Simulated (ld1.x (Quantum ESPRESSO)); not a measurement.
# Pseudopotential generation for Rh: PAW, PBEsol

Task: generate the file, and judge it by its errors in other configurations, its logarithmic derivatives, its ghosts and its cutoff.

The numbers are computed with ld1.x (Quantum ESPRESSO) 7.5 (PBEsol, scalar-relativistic, spin-unpolarised reference atom).

**1. Settings**

The settings as typed:

| Quantity | Value |
| --- | --- |
| element | rhodium (Rh, Z = 45) |
| type | PAW |
| frozen core | [Ar] 3d10 |
| valence charge | 17 |
| reference configuration | 4s2 4p6 4d8 5s1 5p0 |
| partial waves | 4s (bound): rcut 1.30, rcutus 1.75 bohr; 5s (bound): rcut 1.30, rcutus 1.75 bohr; 4p (bound): rcut 1.45, rcutus 1.85 bohr; 5p (bound, empty): rcut 1.45, rcutus 1.85 bohr; 4d (bound): rcut 1.05, rcutus 1.45 bohr; 4d channel at 0.35 Ry: rcut 1.05, rcutus 1.45 bohr |
| local potential | all-electron potential smoothed inside 1.45 bohr (lloc = -1) |
| core correction | Bessel-smoothed model core inside 0.80 bohr |
| augmentation charge | PSQ, inside the norm-conserving radii |

An earlier all-electron run gives the scale for the radii.

All-electron outer shells of the reference configuration (PBEsol, scalar-relativistic, ld1.x):

| shell | level (eV) | outermost node (bohr) | outermost maximum (bohr) |
| --- | --- | --- | --- |
| 3p | -482.58 | 0.15 | 0.34 |
| 3d | -300.62 | – | 0.29 |
| 4s | -82.43 | 0.47 | 0.88 |
| 4p | -50.38 | 0.47 | 0.94 |
| 4d | -5.95 | 0.46 | 1.15 |
| 5s | -4.33 | 1.19 | 2.63 |
| 5p | -0.80 | 1.35 | 3.83 |

**2. Generation**

Rh.in

```
 &input
   title='Rh', zed=45., rel=1, dft='PBESOL', iswitch=3,
   config='[Kr] 4d8 5s1 5p0',
   nld=3, rlderiv=2.00, eminld=-8.0, emaxld=5.0, deld=0.04
 /
 &inputp
   pseudotype=3, lpaw=.true., tm=.true., lloc=-1, rcloc=1.45,
   nlcc=.true., new_core_ps=.true., rcore=0.80,
   which_augfun='PSQ', rmatch_augfun_nc=.true.,
   file_pseudopw='Rh.UPF', file_wfcaegen='ae.wfc', file_wfcncgen='nc.wfc', file_beta='beta', file_chi='chi', file_wfcusgen='us.wfc'
 /
6
4S  1  0   2.00   0.00  1.30  1.75  0.0
5S  2  0   1.00   0.00  1.30  1.75  0.0
4P  2  1   6.00   0.00  1.45  1.85  0.0
5P  3  1   0.00   0.00  1.45  1.85  0.0
4D  3  2   8.00   0.00  1.05  1.45  0.0
4D  3  2   0.00   0.35  1.05  1.45  0.0
 &test
   configts(1)='4s2 4p6 4d8 5s1 5p0'
 /
```

Command:

```sh
$ ld1.x < Rh.in > Rh.out
```

What the program wrote to Rh.out (without the banner and most projector matrices):

```text
     Program LD1 v.7.5
     --------------------------- All-electron run ----------------------------

     Rh
     scalar relativistic calculation

     atomic number is 45.00
     dft =PBESOL   lsd =0 sic =0 latt =0  beta=0.20 tr2=1.0E-14
     Exchange-correlation= PBESOL
                           (   1   4  10   8   0   0   0)
     mesh =1233 r(mesh) =  98.82371 a.u. xmin = -7.00 dx = 0.01250
     1 Ry =  13.60569312 eV, c = 137.03599908

     n l     nl                  e(Ry)          e(Ha)          e(eV)
     1 0     1S 1( 2.00)     -1692.3408      -846.1704    -23025.4701
     2 0     2S 1( 2.00)      -245.3642      -122.6821     -3338.3503
     2 1     2P 1( 6.00)      -219.9373      -109.9687     -2992.3997
     3 0     3S 1( 2.00)       -43.8263       -21.9132      -596.2872
     3 1     3P 1( 6.00)       -35.4688       -17.7344      -482.5769
     4 0     4S 1( 2.00)        -6.0585        -3.0293       -82.4302
     4 1     4P 1( 6.00)        -3.7028        -1.8514       -50.3791
     3 2     3D 1(10.00)       -22.0950       -11.0475      -300.6180
     4 2     4D 1( 8.00)        -0.4375        -0.2188        -5.9529
     5 0     5S 1( 1.00)        -0.3179        -0.1589        -4.3251
     5 1     5P 1( 0.00)        -0.0585        -0.0292        -0.7959

     final scf error:  1.1E-15 reached in  31 iterations

     Etot =   -9563.456827 Ry,   -4781.728413 Ha, -130117.458778 eV

     Ekin =    9903.751052 Ry,    4951.875526 Ha,  134747.397586 eV
     Encl =  -23089.370755 Ry,  -11544.685378 Ha, -314146.892897 eV
     Eh   =    3894.323466 Ry,    1947.161733 Ha,   52984.969997 eV
     Exc  =    -272.160590 Ry,    -136.080295 Ha,   -3702.933464 eV

     normalization and overlap integrals

     s(1S/1S) =  1.000000  <r> =   0.0326  <r2> =    0.0014  r(max) =   0.0211
     s(2S/2S) =  1.000000  <r> =   0.1420  <r2> =    0.0238  r(max) =   0.1201
     s(2P/2P) =  1.000000  <r> =   0.1237  <r2> =    0.0187  r(max) =   0.0959
     s(3S/3S) =  1.000000  <r> =   0.3909  <r2> =    0.1749  r(max) =   0.3520
     s(3P/3P) =  1.000000  <r> =   0.3907  <r2> =    0.1774  r(max) =   0.3433
     s(4S/4S) =  1.000000  <r> =   0.9800  <r2> =    1.0893  r(max) =   0.8766
     s(4P/4P) =  1.000000  <r> =   1.0819  <r2> =    1.3439  r(max) =   0.9449
     s(3D/3D) =  1.000000  <r> =   0.3705  <r2> =    0.1641  r(max) =   0.2918
     s(4D/4D) =  1.000000  <r> =   1.5931  <r2> =    3.1778  r(max) =   1.1541
     s(5S/5S) =  1.000000  <r> =   3.2747  <r2> =   12.4536  r(max) =   2.6336
     s(5P/5P) =  1.000000  <r> =   5.2780  <r2> =   33.9225  r(max) =   3.8318

     ------------------------ End of All-electron run ------------------------

     --------------------- Generating PAW atomic setup --------------------

      Generating local potential from pseudized AE potential:
      Matching radius rcloc =   1.4500

      Local pseudo, rcloc= 1.445 Estimated cut-off energy=    12.12 Ry

      Computing core charge for nlcc:

       r > 0.80 : true rho core
      Core charge pseudized with two Bessel functions
      Integrated core pseudo-charge :   8.52
      Wfc-us  4S rcutus= 1.765  Estimated cut-off energy=    18.13 Ry
      Wfc-us  5S rcutus= 1.765  Estimated cut-off energy=    36.93 Ry
      Wfc-us  4P rcutus= 1.856  Estimated cut-off energy=    25.07 Ry
      Wfc-us  5P rcutus= 1.856  Estimated cut-off energy=    46.77 Ry
      Wfc-us  4D rcutus= 1.445  Estimated cut-off energy=    54.34 Ry
      Wfc-us  4D rcutus= 1.445  Estimated cut-off energy=    56.66 Ry

     Required augmentation: PSQ   radius:    1.850000

     Q pseudized with Bessel functions
     Expected ecutrho=     470.7671 due to l1=  2   l2=  2

     Estimated PAW energy = -464.813102 Ryd

     The PAW screened D coefficients
     6.91796     5.59611     0.00000     0.00000     0.00000     0.00000
     5.59611     3.13110     0.00000     0.00000     0.00000     0.00000
     0.00000     0.00000    -0.50367     0.93957     0.00000     0.00000
     0.00000     0.00000     0.93957     0.33002     0.00000     0.00000
     0.00000     0.00000     0.00000     0.00000    -0.17367    -0.12569
     0.00000     0.00000     0.00000     0.00000    -0.12569    -0.08833

     The PAW descreened D coefficients (US)
     1.65473    -0.44172     0.00000     0.00000     0.00000     0.00000
    -0.44172    -1.40262     0.00000     0.00000     0.00000     0.00000
     0.00000     0.00000     2.84041    -0.26457     0.00000     0.00000
     0.00000     0.00000    -0.26457    -2.38293     0.00000     0.00000
     0.00000     0.00000     0.00000     0.00000     0.55886     0.28031
     0.00000     0.00000     0.00000     0.00000     0.28031     0.24585

     ------------------- End of pseudopotential generation -------------------

     [... the all-electron block is printed once more ...]


     Computing logarithmic derivative in   1.98796
     Computing logarithmic derivative in   1.98796
     Computing the partial wave expansion
     R is outside the sphere for l=    0 j= 0.00
     R is outside the sphere for l=    0 j= 0.00
     R is outside the sphere for l=    1 j= 0.00
     R is outside the sphere for l=    1 j= 0.00
     R is outside the sphere for l=    2 j= 0.00
     R is outside the sphere for l=    2 j= 0.00

     ---------------------- Testing the pseudopotential ----------------------

     Rh
     scalar relativistic calculation

     atomic number is 45.00   valence charge is 17.00
     dft = SLA  PW   PSX  PSC   lsd =0 sic =0 latt =0  beta=0.20 tr2=1.0E-14
     mesh =1233 r(mesh) =  98.82371 xmin = -7.00 dx = 0.01250

     n l     nl             e AE (Ry)        e PS (Ry)    De AE-PS (Ry)
     1 0     4S   1( 2.00)       -6.05851       -6.05849       -0.00002
     2 1     4P   1( 6.00)       -3.70279       -3.70278       -0.00002
     3 2     4D   1( 8.00)       -0.43753       -0.43752       -0.00001
     2 0     5S   1( 1.00)       -0.31789       -0.31789       -0.00000
     3 1     5P   1( 0.00)       -0.05850       -0.05850       -0.00000

     eps = 6.2E-16  iter =  6

     Etot =   -9563.456827 Ry,   -4781.728413 Ha, -130117.458778 eV
     Etotps =  -464.813116 Ry,    -232.406558 Ha,   -6324.104617 eV

     Ekin =     301.620266 Ry,     150.810133 Ha,    4103.752774 eV
     Encl =    -684.400800 Ry,    -342.200400 Ha,   -9311.747254 eV
     Ehrt =     190.128059 Ry,      95.064029 Ha,    2586.824020 eV
     Ecxc =    -272.160641 Ry,    -136.080320 Ha,   -3702.934158 eV
     (Ecc =     -26.144316 Ry,     -13.072158 Ha,    -355.711541 eV)

     ---------------------- End of pseudopotential test ----------------------
```

It took 2.4 s on 1 thread of Neoverse-V1, shared host. (Generation and the later configuration tests together.)

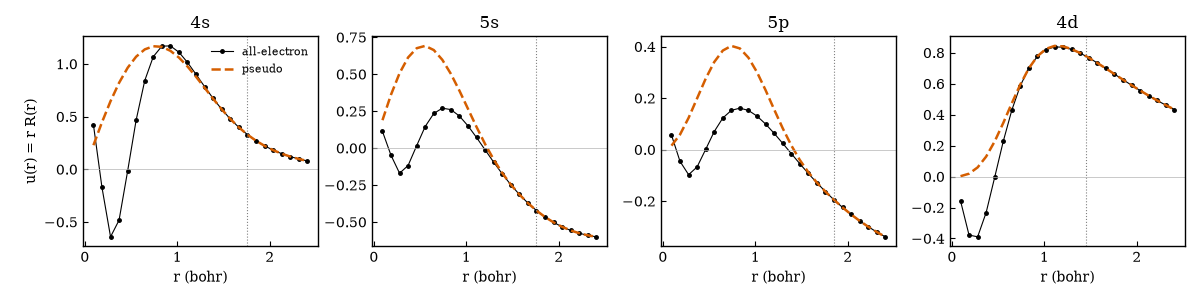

Bound waves of the atom and their pseudo partners (4s, 5s, 5p, 4d), with the matching radii dotted. The curves join 26 sampled radii, too few to resolve the innermost nodes.

**3. Transferability test**

Rh.test.in

```
 &input
   title='Rh', zed=45., rel=1, dft='PBESOL', iswitch=2,
   config='[Kr] 4d8 5s1 5p0'
 /
 &test
   file_pseudo='Rh.UPF', nconf=8,
   configts(1)='4s2 4p6 4d8 5s1 5p0',
   configts(2)='4s2 4p6 4d8 5s0 5p0',
   configts(3)='4s2 4p6 4d7 5s0 5p0',
   configts(4)='4s2 4p6 4d6 5s0 5p0',
   configts(5)='4s2 4p6 4d9 5s0 5p0',
   configts(6)='4s2 4p6 4d5 5s0 5p0',
   configts(7)='4s2 4p6 4d8 5s0 5p1',
   configts(8)='4s2 4p6 4d8 5s0.5 5p0'
 /
```

Command:

```sh
$ ld1.x < Rh.test.in > Rh.test.out
```

Rh.test.out, the pseudopotential blocks:

```text
     ---------------------- Testing the pseudopotential ----------------------

     Rh
     scalar relativistic calculation

     atomic number is 45.00   valence charge is 17.00
     dft =SLA  PW   PSX  PSC   lsd =0 sic =0 latt =0  beta=0.20 tr2=1.0E-14
     mesh =1233 r(mesh) =  98.82371 xmin = -7.00 dx = 0.01250

     n l     nl             e AE (Ry)        e PS (Ry)    De AE-PS (Ry)
     1 0     4S   1( 2.00)       -6.05851       -6.05849       -0.00002
     2 1     4P   1( 6.00)       -3.70279       -3.70278       -0.00002
     3 2     4D   1( 8.00)       -0.43753       -0.43752       -0.00001
     2 0     5S   1( 1.00)       -0.31789       -0.31789       -0.00000
     3 1     5P   1( 0.00)       -0.05850       -0.05850       -0.00000

     eps = 7.2E-16  iter =  6

     Etot =   -9563.456827 Ry,   -4781.728413 Ha, -130117.458778 eV
     Etotps =  -464.813116 Ry,    -232.406558 Ha,   -6324.104618 eV

     Ekin =     301.620266 Ry,     150.810133 Ha,    4103.752774 eV
     Encl =    -684.400800 Ry,    -342.200400 Ha,   -9311.747255 eV
     Ehrt =     190.128059 Ry,      95.064029 Ha,    2586.824021 eV
     Ecxc =    -272.160641 Ry,    -136.080320 Ha,   -3702.934158 eV
     (Ecc =     -26.144316 Ry,     -13.072158 Ha,    -355.711541 eV)

     ---------------------- End of pseudopotential test ----------------------

     ---------------------- Testing the pseudopotential ----------------------

     Rh
     [...]
     n l     nl             e AE (Ry)        e PS (Ry)    De AE-PS (Ry)
     1 0     4S   1( 2.00)       -6.62286       -6.62381        0.00095
     2 1     4P   1( 6.00)       -4.26980       -4.27052        0.00072
     3 2     4D   1( 8.00)       -0.99860       -0.99886        0.00025
     2 0     5S   1( 0.00)       -0.78932       -0.78922       -0.00010
     3 1     5P   1( 0.00)       -0.44685       -0.44691        0.00005

     eps = 4.6E-15  iter = 13

     Etot =   -9562.908409 Ry,   -4781.454204 Ha, -130109.997170 eV
     Etotps =  -464.264633 Ry,    -232.132316 Ha,   -6316.642123 eV
     dEtot_ae =       0.548418 Ry
     dEtot_ps =       0.548483 Ry,   Delta E=      -0.000065 Ry

     [...]
     ---------------------- End of pseudopotential test ----------------------

     ---------------------- Testing the pseudopotential ----------------------

     Rh
     [...]
     n l     nl             e AE (Ry)        e PS (Ry)    De AE-PS (Ry)
     1 0     4S   1( 2.00)       -7.59734       -7.59368       -0.00366
     2 1     4P   1( 6.00)       -5.23197       -5.22903       -0.00295
     3 2     4D   1( 7.00)       -1.89154       -1.88993       -0.00162
     2 0     5S   1( 0.00)       -1.44012       -1.44018        0.00006
     3 1     5P   1( 0.00)       -1.00206       -1.00597        0.00392

     eps = 6.2E-15  iter = 15

     Etot =   -9561.474493 Ry,   -4780.737246 Ha, -130090.487750 eV
     Etotps =  -462.831105 Ry,    -231.415552 Ha,   -6297.137978 eV
     dEtot_ae =       1.982334 Ry
     dEtot_ps =       1.982012 Ry,   Delta E=       0.000323 Ry

     [...]
     ---------------------- End of pseudopotential test ----------------------

     ---------------------- Testing the pseudopotential ----------------------

     Rh
     [...]
     n l     nl             e AE (Ry)        e PS (Ry)    De AE-PS (Ry)
     1 0     4S   1( 2.00)       -8.70506       -8.69086       -0.01420  !
     2 1     4P   1( 6.00)       -6.32135       -6.30966       -0.01169  !
     3 2     4D   1( 6.00)       -2.90273       -2.89536       -0.00737  !
     2 0     5S   1( 0.00)       -2.17266       -2.17235       -0.00031
     3 1     5P   1( 0.00)       -1.64950       -1.66543        0.01593  !

     eps = 1.4E-15  iter = 20

     Etot =   -9559.086323 Ry,   -4779.543161 Ha, -130057.995043 eV
     Etotps =  -460.446793 Ry,    -230.223396 Ha,   -6264.697764 eV
     dEtot_ae =       4.370504 Ry
     dEtot_ps =       4.366323 Ry,   Delta E=       0.004181 Ry

     [...]
     ---------------------- End of pseudopotential test ----------------------

     ---------------------- Testing the pseudopotential ----------------------

     Rh
     [...]
     n l     nl             e AE (Ry)        e PS (Ry)    De AE-PS (Ry)
     1 0     4S   1( 2.00)       -5.83098       -5.83298        0.00200
     2 1     4P   1( 6.00)       -3.48357       -3.48494        0.00138
     3 2     4D   1( 9.00)       -0.26428       -0.26451        0.00023
     2 0     5S   1( 0.00)       -0.24575       -0.24538       -0.00037
     3 1     5P   1( 0.00)       -0.02460       -0.02417       -0.00042

     eps = 2.6E-15  iter = 19

     Etot =   -9563.523933 Ry,   -4781.761966 Ha, -130118.371803 eV
     Etotps =  -464.880476 Ry,    -232.440238 Ha,   -6325.021089 eV
     dEtot_ae =      -0.067106 Ry
     dEtot_ps =      -0.067359 Ry,   Delta E=       0.000253 Ry

     [...]
     ---------------------- End of pseudopotential test ----------------------

     ---------------------- Testing the pseudopotential ----------------------

     Rh
     [...]
     n l     nl             e AE (Ry)        e PS (Ry)    De AE-PS (Ry)
     1 0     4S   1( 2.00)       -9.91877       -9.88153       -0.03724  !
     2 1     4P   1( 6.00)       -7.51166       -7.48063       -0.03103  !
     3 2     4D   1( 5.00)       -4.01052       -3.98898       -0.02154  !
     2 0     5S   1( 0.00)       -2.97360       -2.97272       -0.00088
     3 1     5P   1( 0.00)       -2.37251       -2.42569        0.05318  !

     eps = 7.2E-15  iter = 19

     Etot =   -9555.637451 Ry,   -4777.818726 Ha, -130011.070758 eV
     Etotps =  -457.010853 Ry,    -228.505427 Ha,   -6217.949424 eV
     dEtot_ae =       7.819375 Ry
     dEtot_ps =       7.802263 Ry,   Delta E=       0.017112 Ry

     [...]
     ---------------------- End of pseudopotential test ----------------------

     ---------------------- Testing the pseudopotential ----------------------

     Rh
     [...]
     n l     nl             e AE (Ry)        e PS (Ry)    De AE-PS (Ry)
     1 0     4S   1( 2.00)       -6.18756       -6.17547       -0.01210  !
     2 1     4P   1( 6.00)       -3.83306       -3.82036       -0.01269  !
     3 2     4D   1( 8.00)       -0.56306       -0.55087       -0.01219  !
     2 0     5S   1( 0.00)       -0.40422       -0.39701       -0.00721  !
     3 1     5P   1( 1.00)       -0.12524       -0.12851        0.00327

     eps = 2.9E-15  iter = 29

     Etot =   -9563.187491 Ry,   -4781.593746 Ha, -130113.794281 eV
     Etotps =  -464.546986 Ry,    -232.273493 Ha,   -6320.483729 eV
     dEtot_ae =       0.269336 Ry
     dEtot_ps =       0.266130 Ry,   Delta E=       0.003205 Ry

     [...]
     ---------------------- End of pseudopotential test ----------------------

     ---------------------- Testing the pseudopotential ----------------------

     Rh
     [...]
     n l     nl             e AE (Ry)        e PS (Ry)    De AE-PS (Ry)
     1 0     4S   1( 2.00)       -6.32845       -6.32890        0.00045
     2 1     4P   1( 6.00)       -3.97408       -3.97442        0.00033
     3 2     4D   1( 8.00)       -0.70687       -0.70698        0.00011
     2 0     5S   1( 0.50)       -0.54600       -0.54595       -0.00005
     3 1     5P   1( 0.00)       -0.24226       -0.24224       -0.00002

     eps = 3.9E-15  iter = 15

     Etot =   -9563.241623 Ry,   -4781.620811 Ha, -130114.530783 eV
     Etotps =  -464.597881 Ry,    -232.298941 Ha,   -6321.176195 eV
     dEtot_ae =       0.215204 Ry
     dEtot_ps =       0.215235 Ry,   Delta E=      -0.000031 Ry

     [...]
     ---------------------- End of pseudopotential test ----------------------
```

Excitation and ionisation energies from 4s2 4p6 4d8 5s1 5p0, with the error of the potential.

```csv
valence configuration,charge,ΔE all-electron (eV),error AE − PS (meV)
4s2 4p6 4d8 5s0 5p0,+1,7.462,-0.9
4s2 4p6 4d7 5s0 5p0,+2,26.971,+4.4
4s2 4p6 4d6 5s0 5p0,+3,59.464,+57
4s2 4p6 4d9 5s0 5p0,0,-0.913,+3.4
4s2 4p6 4d5 5s0 5p0,+4,106.388,+233
4s2 4p6 4d8 5s0 5p1,0,3.665,+44
4s2 4p6 4d8 5s0.5 5p0,+0.5,2.928,-0.4
```

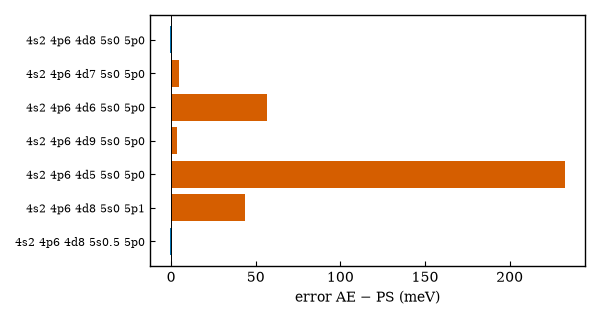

Error of the potential in each test configuration.

**4. Does it scatter like the atom?**

Taken from the files of the generation run. The phase is arctan(r·u′/u) with u = r·R, unwrapped, with energies in Ry. A pole is an energy at which the radial function vanishes at the test radius. The pseudo phase is shifted by a multiple of π to meet the all-electron one at the reference energy. Levels narrower than the energy grid can be missing from the poles. Left out: p, where the overlap operator is not positive , so their phases aren't trusted. The last column is the largest difference on the grid between −1 and +1 Ry.

```tsv
channel	radius (bohr)	reference (Ry)	poles AE	poles PS	window around the reference with phases within 0.05 rad (Ry)	largest difference near zero (rad)
s	1.99	-0.32	-5.87	-5.87	the whole range	0.002
d	1.99	-0.44	0.67	0.67	the whole range	0.000
```

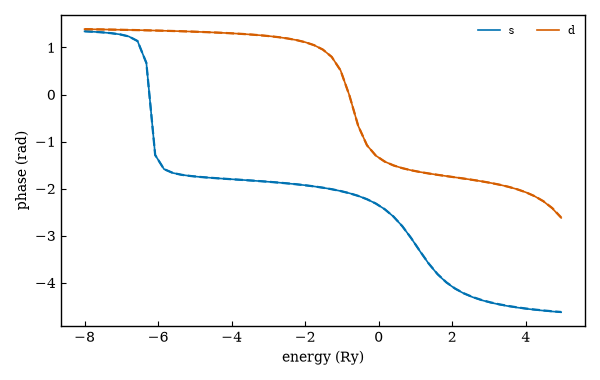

Phases by channel: all-electron solid, pseudo dashed.

**5. Plane-wave convergence, by spherical Bessel functions**

A separate test, outside the generator: the pseudo-atom's Hamiltonian at the reference potential is diagonalised in spherical Bessel functions j_l(qr) that vanish at 20 bohr, with q² up to the cutoff.

No cutoffs are read. The overlap operator is not positive in p (lowest eigenvalue -0.286), so the test is not defined there. The ghost test is not conclusive.

**6. Summary of results**

| quantity | value |
| --- | --- |
| cutoffs | not determined |
| bound ghosts | not determined |
| largest test error (AE − PS) | +233 meV, for 4s2 4p6 4d5 5s0 5p0 |
| largest phase difference near zero energy, channels read | 0.002 rad |
| lowest eigenvalue of the overlap (Bessel basis) | -0.286 (p) |
| density cutoff estimated by the generator | 471 Ry |

What this shows: The overlap operator is not positive definite in p, so a plane-wave run would break down once the basis is large enough. The worst unpolarised test, 4s2 4p6 4d5 5s0 5p0, is off by 233 meV on 106.4 eV; by total energies transferability rates as fair for so large an energy. That test lies far up in energy; among those under 40 eV, nearer to bonding, the largest error is 44 meV. No cutoffs are read. Ghosts could not be judged. Near zero energy the phases of the channels with partial waves that could be evaluated agree within 0.002 rad. All of this concerns the isolated atom, not yet a solid.
